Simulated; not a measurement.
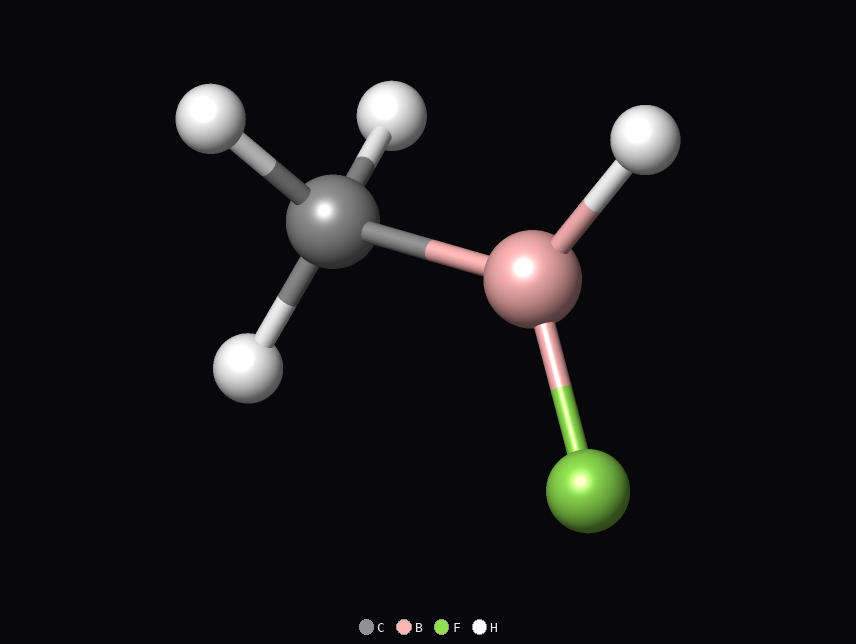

Sticks follow a distance rule. Harmonic vibrations computed with RKS PBE0-D4/def2-TZVP at a stationary point of the same level.

Q: How many imaginary frequencies does it have?

A: A minimum: no imaginary frequency, and the lowest mode lies at 67 cm⁻¹.

Q: List the wavenumbers.

A: 15 modes: 67, 395, 624, 785, 996, 1027, 1118, 1299, 1367, 1446, 1459, 2593, 3037, 3096, 3144 cm⁻¹.

Run time: the PBE0-D4/def2-TZVP vibrational analysis behind this (7 atoms in its input) took 48 s (wall time) on 2 threads of AMD EPYC 7R13. The host was shared with other jobs. The program was a development build.
